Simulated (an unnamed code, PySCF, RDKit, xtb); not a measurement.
# Isomers of CH7N3W, a sample narrowed down, part 2 of 2

A sample of isomers of CH7N3W is drawn. Aim: find which of them has the lowest free energy at 298.15 K, then its properties. The sample is small against all isomers, and the most stable one of this formula need not be in it. One structure proposed beforehand is put among the starts (marked given), to see whether the search confirms or beats it.

xtb, the unnamed code and PySCF; isolated molecules. The steps go on from the part before.

**11. c261 at CCSD(T)/def2-SVP**

Contents of input.yaml:

```yaml
crystal:
  periodic: [false, false, false]
  atoms:
    - {symbol: C, position_ang: [0.238748, -1.408584, -1.157155]}
    - {symbol: N, position_ang: [1.107930, -0.611504, 1.621509]}
    - {symbol: "N", position_ang: [1.302516, 1.390441, -0.774812]}
    - {symbol: N, position_ang: [-1.576358, 0.680396, 0.440188]}
    - {symbol: W, position_ang: [0.510100, 0.051473, 0.084533]}
    - {symbol: H, position_ang: [-2.119174, -0.098616, 0.815175]}
    - {symbol: H, position_ang: [-1.664997, 1.464405, 1.089016]}
    - {symbol: H, position_ang: [-2.016324, 0.951836, -0.440082]}
    - {symbol: H, position_ang: [1.705079, -0.767407, 2.425754]}
    - {symbol: H, position_ang: [1.984066, 2.103062, -1.010113]}
    - {symbol: H, position_ang: [0.207329, -2.462998, -0.846430]}
    - {symbol: H, position_ang: [0.321085, -1.292492, -2.247585]}
basis:
  gaussian:
    orbitals: def2-SVP
correlation:
  method: ccsd_t
  frozen_orbitals: {H: 0, C: 1, "N": 1, W: 0}
```

The run is started by

```sh
$ dft run input.yaml --threads 2 --pin off --max-ram 5220MiB --events-out events.jsonl --progress --plain --runs-dir runs
```

Standard output (excerpt; [...] marks lines left out):

```text
Warning: RAYON_NUM_THREADS=2 ignored (pool sized by the plan → 2); use --threads N
Functional definition: HF
  name "HF"
[...]
1260 factors; integrals over basis functions are off by at most 1.1e-3 eV
[...]
mean field -7387.31986925 eV, -271.4789978899 hartree, gradient 2.5e-6 eV, S^2 0.000000; 0 other end points of the search recorded, 0 dependent functions left out; unrestricted orbitals would lower it
4 core orbitals not correlated: weight in the atoms' cores, before any rotation towards them, 1.000 or more for the frozen orbitals, at most 0.000 for the correlated occupied ones
reference -7387.31986925 eV, -271.4789978899 hartree; 20, 20 occupied and 99, 99 virtual orbitals, 1260 factors
second order -28.88742972 eV of doubles, -0.00000000 eV of singles
cycle   1  -26.79963194 eV  change     2.1e0 eV  update   2.3e-1
[...]
cycle  13  -28.40582859 eV  change    9.7e-6 eV  update   7.1e-6
perturbative correction -1.40094019 eV, -0.0514836025 hartree
Total energy: -7417.12663804 eV, -272.5743764390 hartree
```

Run time: 23 s. Hardware: 2 threads of Intel Xeon at 2.60GHz (Ice Lake), shared host; peak memory 0.92 GiB.

The reference is strongly spin-contaminated for c245 (⟨S²⟩ 2.40), so the correlated energies there are unreliable.

For c261 the log finds that unrestricted Hartree-Fock orbitals lie lower, a sign to watch the closed-shell reference there.

**12. Free energies and the winner**

Energies in kcal/mol from c119; G adds the thermal terms to the CCSD(T)/def2-SVP energy. The columns left of the relaxed level are at the tight-binding geometries.

```tsv
label	SMILES	spin	r2SCAN-D4/def2-SVP	PBE0-D4/def2-SVP	HF/def2-SVP	MP2/def2-SVP	CCSD(T)/def2-SVP	G	share at equilibrium	T1
c119	[CH3][W](=[NH])(=[NH])[NH2]	singlet	0.0	0.0	0.0	0.0	0.0	0.0	100.0 %	0.020
c261	[CH2][W]([NH])([NH])[NH3] ‡	singlet	38.8	35.3	35.8	31.6	31.4	31.7	< 0.1 %	0.020
c245	[CH3][WH]([NH2])[N][NH] ‡	triplet	86.9	78.8	50.0	124.9	89.0	87.4	< 0.1 %	0.039
```

‡ marks the bonded skeleton alone, with all bonds drawn single: no Lewis structure was assigned that passes a check against the bond lengths.

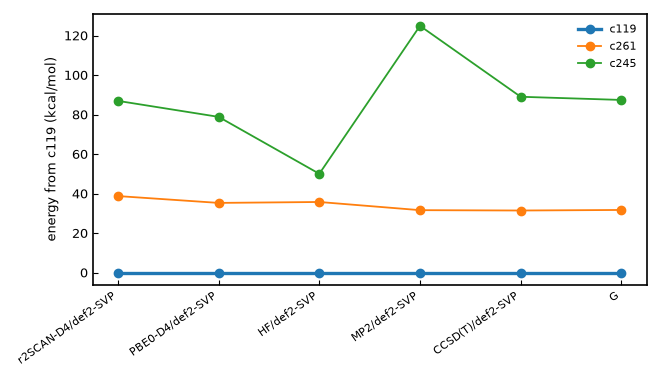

The finalists at each level, measured from c119.

Lowest found: c119, `[CH3][W](=[NH])(=[NH])[NH2]`, a singlet. Bond lengths: C1–W5 2.128 Å, N2–W5 1.756 Å, N3–W5 1.756 Å, N4–W5 1.954 Å, C1–H6 1.102 Å, C1–H7 1.101 Å, C1–H8 1.102 Å, N2–H9 1.014 Å, N3–H10 1.014 Å, N4–H11 1.016 Å, N4–H12 1.016 Å. Some angles: C1–W5–N2 104.4°, C1–W5–N3 104.4°, C1–W5–N4 109.4°, N2–W5–N3 115.8°, N2–W5–N4 111.1°, N3–W5–N4 111.1°, W5–C1–H6 110.0°, W5–C1–H7 111.3°, W5–C1–H8 110.0°, W5–N2–H9 156.7°.

```xyz
12

C    -1.5612    0.7315    0.3728
N     0.9727   -0.5447    1.5680
N     1.2634    1.4640   -0.6081
N     0.3843   -1.3816   -1.3178
W     0.4224    0.0514    0.0102
H    -2.1803   -0.0981    0.7520
H    -1.5771    1.5415    1.1183
H    -2.0047    1.1140   -0.5612
H     1.5491   -0.5790    2.4021
H     1.9525    2.2085   -0.6175
H     0.4299   -2.3699   -1.0848
H     0.5923   -1.2451   -2.3032
```

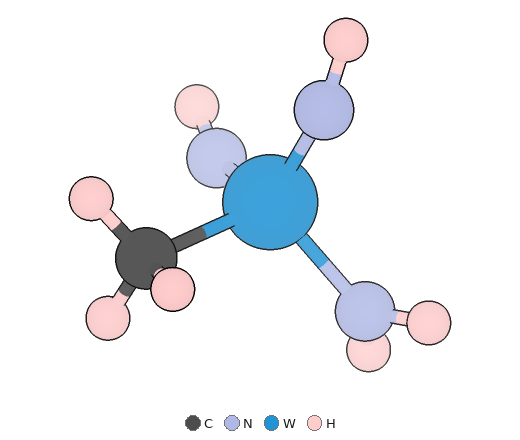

The lowest structure found, seen from a chosen angle (carbon dark grey, nitrogen light blue, tungsten blue, hydrogen pink).

**13. Density, orbitals and dipole (PBE0/def2-TZVPD)**

Contents of input.yaml:

```yaml
crystal:
  periodic: [false, false, false]
  atoms:
    - {symbol: C, position_ang: [-1.561241, 0.731475, 0.372776]}
    - {symbol: N, position_ang: [0.972684, -0.544729, 1.567998]}
    - {symbol: "N", position_ang: [1.263434, 1.464005, -0.608076]}
    - {symbol: "N", position_ang: [0.384255, -1.381629, -1.317777]}
    - {symbol: W, position_ang: [0.422417, 0.051431, 0.010194]}
    - {symbol: H, position_ang: [-2.180317, -0.098063, 0.751966]}
    - {symbol: H, position_ang: [-1.577087, 1.541497, 1.118313]}
    - {symbol: H, position_ang: [-2.004703, 1.113974, -0.561150]}
    - {symbol: H, position_ang: [1.549072, -0.579038, 2.402065]}
    - {symbol: H, position_ang: [1.952479, 2.208452, -0.617491]}
    - {symbol: H, position_ang: [0.429944, -2.369854, -1.084783]}
    - {symbol: H, position_ang: [0.592340, -1.245122, -2.303189]}
basis:
  gaussian:
    orbitals: def2-TZVPD
total_charge: 0
magnetization:
  spin_polarized: false
hamiltonian:
  xc: pbe0
output: {forces: true, orbitals: {seedname: orbitals}}
```

The run is started by

```sh
$ dft run input.yaml --threads 2 --pin off --max-ram 5220MiB --events-out events.jsonl --progress --plain --runs-dir runs
```

Standard output (excerpt; [...] marks lines left out):

```text
Warning: RAYON_NUM_THREADS=2 ignored (pool sized by the plan → 2); use --threads N
[... 2 set-up lines as earlier in the session ...]
[...]
1484 factors; their error is unknown
[...]
mean field -7444.77616030 eV, -273.5904776406 hartree, gradient 2.1e-5 eV, S^2 0.000000; 0 other end points of the search recorded, 0 dependent functions left out
[...]
reference -7444.77621409 eV, -273.5904796171 hartree; 24, 24 occupied and 230, 230 virtual orbitals, 1484 factors
Total energy: -7444.77621409 eV, -273.5904796171 hartree
Atom 0 at    -1.561241     0.731475     0.372776 Å, force    -0.300729     0.092197     0.044799 eV/Å
Atom 1 at     0.972684    -0.544729     1.567998 Å, force     0.100222    -0.060832     0.193770 eV/Å
Atom 2 at     1.263434     1.464005    -0.608076 Å, force     0.134137     0.173266    -0.059064 eV/Å
Atom 3 at     0.384255    -1.381629    -1.317777 Å, force     0.058144    -0.246034    -0.219398 eV/Å
Atom 4 at     0.422417     0.051431     0.010194 Å, force     0.145292     0.051291     0.066999 eV/Å
Atom 5 at    -2.180317    -0.098063     0.751966 Å, force     0.147397     0.213457    -0.093101 eV/Å
Atom 6 at    -1.577087     1.541497     1.118313 Å, force     0.006301    -0.213041    -0.195776 eV/Å
Atom 7 at    -2.004703     1.113974    -0.561150 Å, force     0.102973    -0.092442     0.238385 eV/Å
Atom 8 at     1.549072    -0.579038     2.402065 Å, force    -0.146753     0.029794    -0.243219 eV/Å
Atom 9 at     1.952479     2.208452    -0.617491 Å, force    -0.182611    -0.218294     0.025183 eV/Å
Atom 10 at     0.429944    -2.369854    -1.084783 Å, force    -0.009906     0.290498    -0.047490 eV/Å
Atom 11 at     0.592340    -1.245122    -2.303189 Å, force    -0.054468    -0.019858     0.288913 eV/Å
Dipole moment:     0.141195    -0.189145    -0.155760 e Å
```

Wall time 8.1 s (2 threads of Intel Xeon at 2.60GHz (Ice Lake), shared host); peak memory 0.8 GiB.

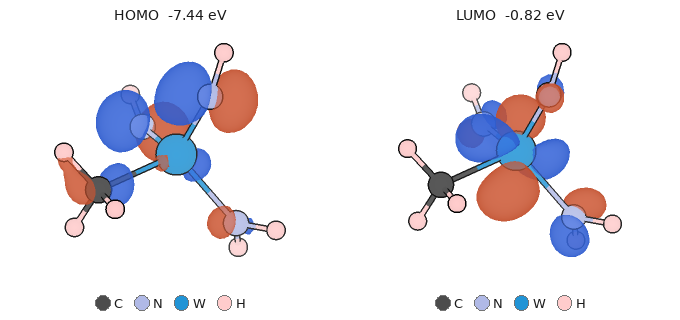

Frontier orbitals of this run, surfaces at ±0.2 Å^-3/2.

**14. Electronic excitations (TD-CAM-B3LYP/def2-SVPD)**

An in-house driver calls PySCF's response routines at TD-CAM-B3LYP/def2-SVPD; it has no typed input.

Standard output:

```text
coarse grid: 46784 points
cycle   1  E = -273.2595316483  dE = -1.267e+01  |g| = 8.806e-01  |ddm| = 8.445e+00
cycle   2  E = -273.1841682453  dE =  7.536e-02  |g| = 1.089e+00  |ddm| = 2.796e+00
cycle   3  E = -273.4180110109  dE = -2.338e-01  |g| = 3.412e-01  |ddm| = 1.444e+00
cycle   4  E = -273.4442362257  dE = -2.623e-02  |g| = 3.391e-02  |ddm| = 3.686e-01
cycle   5  E = -273.4445718955  dE = -3.357e-04  |g| = 1.452e-02  |ddm| = 9.070e-02
cycle   6  E = -273.4446156695  dE = -4.377e-05  |g| = 6.001e-03  |ddm| = 1.905e-02
cycle   7  E = -273.4446249340  dE = -9.264e-06  |g| = 1.154e-03  |ddm| = 9.271e-03
final grid: 97384 points
cycle   8  E = -273.4446254738  dE = -2.189e-07  |g| = 1.312e-03  |ddm| = 5.269e-03
cycle   9  E = -273.4446251797  dE =  2.941e-07  |g| = 1.799e-03  |ddm| = 3.240e-03
cycle  10  E = -273.4446258898  dE = -7.101e-07  |g| = 1.693e-04  |ddm| = 1.812e-03
cycle  11  E = -273.4446258969  dE = -7.088e-09  |g| = 9.082e-05  |ddm| = 2.840e-04
cycle  12  E = -273.4446258996  dE = -2.687e-09  |g| = 5.303e-05  |ddm| = 1.548e-04
cycle  13  E = -273.4446259007  dE = -1.095e-09  |g| = 1.690e-05  |ddm| = 1.288e-04
cycle  14  E = -273.4446259008  dE = -8.754e-11  |g| = 2.714e-06  |ddm| = 3.037e-05
converged SCF energy = -273.4446259008

Static polarisability (au): isotropic 80.308, principal 78.726 79.168 83.029

Singlet excitations
state   eV       nm        f      main configurations
  1   4.9840    248.8   0.00582   H->L 0.91
  2   5.1952    238.7   0.00586   H-1->L 0.73, H->L+1 0.20
  3   5.3473    231.9   0.00129   H-1->L+1 0.76, H-2->L 0.13
  4   5.6410    219.8   0.03801   H-2->L 0.70, H-1->L+1 0.16
  5   5.7180    216.8   0.00001   H-2->L+1 0.77
  6   5.9563    208.2   0.03948   H->L+1 0.56, H-1->L 0.18
  7   6.0897    203.6   0.00223   H-3->L 0.81
  8   6.4055    193.6   0.00664   H-4->L 0.74, H-5->L 0.17

Triplet excitations (Tamm-Dancoff, eV): 4.5901 4.6271 4.7437
```

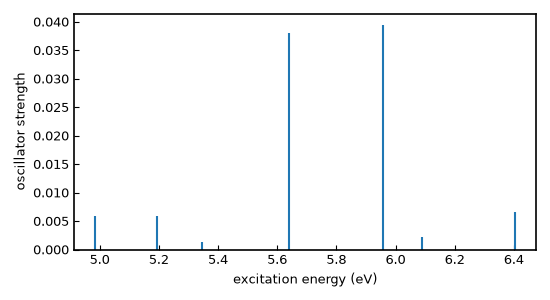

Vertical excitations as sticks.

The roots found:

```tsv
excited state	energy (eV)	strength
1	4.984	0.0058
2	5.195	0.0059
3	5.347	0.0013
4	5.641	0.0380
5	5.718	0.0000
6	5.956	0.0395
7	6.090	0.0022
8	6.405	0.0066
```

**15. The cation at the same geometry (PBE0/def2-TZVPD)**

input.yaml, as its differences from that of step 13:

```diff
@@ -5,4 +5,4 @@
     - {symbol: N, position_ang: [0.972684, -0.544729, 1.567998]}
-    - {symbol: "N", position_ang: [1.263434, 1.464005, -0.608076]}
-    - {symbol: "N", position_ang: [0.384255, -1.381629, -1.317777]}
+    - {symbol: N, position_ang: [1.263434, 1.464005, -0.608076]}
+    - {symbol: N, position_ang: [0.384255, -1.381629, -1.317777]}
     - {symbol: W, position_ang: [0.422417, 0.051431, 0.010194]}
@@ -18,7 +18,7 @@
     orbitals: def2-TZVPD
-total_charge: 0
+total_charge: 1
 magnetization:
-  spin_polarized: false
+  spin_polarized: true
+  initial_magnetization: 1
 hamiltonian:
-  xc: pbe0
-output: {forces: true, orbitals: {seedname: orbitals}}
+  xc: {name: PBE0}
```

The run is started by

```sh
$ dft run input.yaml --threads 2 --pin off --max-ram 5220MiB --events-out events.jsonl --progress --plain --runs-dir runs
```

Standard output:

```text
Warning: RAYON_NUM_THREADS=2 ignored (pool sized by the plan → 2); use --threads N
[... 2 set-up lines as earlier in the session ...]
  parameter a = 0.25
  parameter kappa = 0.804
  parameter beta = 0.06672455060314922
  exchange = (1 - a)*pbe_x(kappa = kappa, mu = beta*pi^2/3) + a*exact_x
  correlation = pbe_c(beta = beta)
1484 factors; their error is unknown
mean field evaluation 1: about -7410.2008 eV, gradient 8.3e1 eV
mean field evaluation 2: about -7327.5580 eV, gradient 1.6e2 eV
mean field evaluation 4: about -7433.5720 eV, gradient 2.1e1 eV
mean field evaluation 8: about -7435.5342 eV, gradient 9.0e-1 eV
mean field evaluation 16: about -7435.5761 eV, gradient 1.0e-1 eV
mean field evaluation 32: about -7435.5897 eV, gradient 6.9e-5 eV
mean field -7435.58973386 eV, -273.2528826957 hartree, gradient 4.6e-6 eV, S^2 0.811115; 6 other end points of the search recorded, 0 dependent functions left out
reference -7435.58977726 eV, -273.2528842904 hartree; 24, 23 occupied and 230, 231 virtual orbitals, 1484 factors
Total energy: -7435.58977726 eV, -273.2528842904 hartree
```

It took 41 s on 2 threads of Intel Xeon at 2.60GHz (Ice Lake), shared host; peak memory 1.2 GiB.

Difference from the parent: 9.19 eV.

**16. The anion at the same geometry (PBE0/def2-TZVPD)**

input.yaml, as its differences from that of step 15:

```diff
@@ -4,5 +4,5 @@
     - {symbol: C, position_ang: [-1.561241, 0.731475, 0.372776]}
-    - {symbol: N, position_ang: [0.972684, -0.544729, 1.567998]}
-    - {symbol: N, position_ang: [1.263434, 1.464005, -0.608076]}
-    - {symbol: N, position_ang: [0.384255, -1.381629, -1.317777]}
+    - {symbol: "N", position_ang: [0.972684, -0.544729, 1.567998]}
+    - {symbol: "N", position_ang: [1.263434, 1.464005, -0.608076]}
+    - {symbol: "N", position_ang: [0.384255, -1.381629, -1.317777]}
     - {symbol: W, position_ang: [0.422417, 0.051431, 0.010194]}
@@ -18,3 +18,3 @@
     orbitals: def2-TZVPD
-total_charge: 1
+total_charge: -1
 magnetization:
@@ -23,2 +23,4 @@
 hamiltonian:
-  xc: {name: PBE0}
+  xc: pbe0
+scf:
+  lower_state_search: "off"
```

The run is started by

```sh
$ dft run input.yaml --threads 2 --pin off --max-ram 5220MiB --events-out events.jsonl --progress --plain --runs-dir runs
```

Standard output (excerpt; [...] marks lines left out):

```text
Warning: RAYON_NUM_THREADS=2 ignored (pool sized by the plan → 2); use --threads N
[... 2 set-up lines as earlier in the session ...]
[...]
1484 factors; their error is unknown
[...]
mean field -7443.93977857 eV, -273.5597411790 hartree, gradient 5.3e-6 eV, S^2 0.754602; 0 other end points of the search recorded, 0 dependent functions left out
reference -7443.93984962 eV, -273.5597437899 hartree; 25, 24 occupied and 229, 230 virtual orbitals, 1484 factors
Total energy: -7443.93984962 eV, -273.5597437899 hartree
Checks for a lower state left out: stability, starts, cluster_reference, orbital_swaps, neighbouring_geometries, increment
```

Run time: 12 s. Hardware: 2 threads of Intel Xeon at 2.60GHz (Ice Lake), shared host; peak memory 0.84 GiB.

Parent less the species with the added electron: -0.84 eV. The extra electron isn't bound at this geometry, so the number measures the basis, not the molecule.

**17. The triplet at the same geometry (PBE0/def2-TZVPD)**

input.yaml, as its differences from that of step 16:

```diff
@@ -1 +1,3 @@
+basis:
+  gaussian: {orbitals: def2-TZVPD}
 crystal:
@@ -15,12 +17,3 @@
     - {symbol: H, position_ang: [0.592340, -1.245122, -2.303189]}
-basis:
-  gaussian:
-    orbitals: def2-TZVPD
-total_charge: -1
-magnetization:
-  spin_polarized: true
-  initial_magnetization: 1
-hamiltonian:
-  xc: pbe0
-scf:
-  lower_state_search: "off"
+hamiltonian: {xc: {name: PBE0}}
+magnetization: {spin_polarized: true, initial_magnetization: 2}
```

The run is started by

```sh
$ dft run input.yaml --threads 2 --pin off --max-ram 5220MiB --events-out events.jsonl --progress --plain --runs-dir runs
```

Standard output (excerpt; [...] marks lines left out):

```text
Warning: RAYON_NUM_THREADS=2 ignored (pool sized by the plan → 2); use --threads N
[... 7 set-up lines as earlier in the session ...]
1484 factors; their error is unknown
mean field evaluation 1: about -7422.5835 eV, gradient 6.8e1 eV
mean field evaluation 2: about -7390.7635 eV, gradient 1.1e2 eV
mean field evaluation 4: about -7439.7744 eV, gradient 1.1e1 eV
mean field evaluation 8: about -7440.2800 eV, gradient 3.3e-1 eV
mean field evaluation 16: about -7440.2958 eV, gradient 4.2e-2 eV
mean field evaluation 32: about -7440.2961 eV, gradient 3.9e-4 eV
mean field evaluation 64: about -7440.1805 eV, gradient 2.5e0 eV
mean field -7440.29607009 eV, -273.4258373621 hartree, gradient 9.7e-6 eV, S^2 2.034783; 7 other end points of the search recorded, 0 dependent functions left out
reference -7440.29612306 eV, -273.4258393087 hartree; 25, 23 occupied and 229, 231 virtual orbitals, 1484 factors
Total energy: -7440.29612306 eV, -273.4258393087 hartree
```

Wall time 60 s (2 threads of Intel Xeon at 2.60GHz (Ice Lake), shared host); peak memory 1.3 GiB.

It lies 4.48 eV above the singlet.

**18. Outcome**

The summary covers parts 1 to 2.

```
                                           quantity                                                                   value
                             lowest structure found                                    [CH3][W](=[NH])(=[NH])[NH2], singlet
                                      next finalist         [CH2][W]([NH])([NH])[NH3] ‡, singlet, 31.7 kcal/mol higher in G
          share at equilibrium, among the finalists                                                                 100.0 %
                                             funnel  10 starts, 3 minima at GFN2-xTB, 5 screening runs, 3 relaxed, 3 ranked
                    dipole moment (PBE0/def2-TZVPD)                                                                  1.36 D
                      HOMO energy (PBE0/def2-TZVPD)                                                                -7.44 eV
                      LUMO energy (PBE0/def2-TZVPD)                                                                -0.82 eV
                    HOMO–LUMO gap (PBE0/def2-TZVPD)                                                                 6.62 eV
         lowest excitation (TD-CAM-B3LYP/def2-SVPD)                                                     4.98 eV (f = 0.006)
       strongest of the states computed, same level                                                     5.96 eV (f = 0.039)
lowest triplet excitation, same level, Tamm-Dancoff                                                                 4.59 eV
                         vertical ionisation energy                                                                 9.19 eV
                         vertical electron affinity                      -0.84 eV (unbound: the value depends on the basis)
                      vertical triplet less singlet                                                                +4.48 eV
```

In words: The lowest structure found is `[CH3][W](=[NH])(=[NH])[NH2]`. The margin of 31.7 kcal/mol over the next finalist is beyond the usual error of the last level; it says nothing of structures that weren't ranked. r2SCAN-D4/def2-SVP, PBE0-D4/def2-SVP, HF/def2-SVP and MP2/def2-SVP already put its bonding pattern lowest among the structures in one piece. Spin-orbit coupling, which matters for elements this heavy, is left out. The structure proposed beforehand is the winner. The search is not exhaustive (a finite list of starts, one conformer a finalist), so a lower isomer can't be ruled out. Only 1 drawn pattern was tried, so whole families of isomers are missing, and the result ranks this sample alone. The lowest isomer need not be the one that is made and kept in a bottle, which depends on barriers.

‡ marks the bonded skeleton alone, with all bonds drawn single: no Lewis structure was assigned that passes a check against the bond lengths.
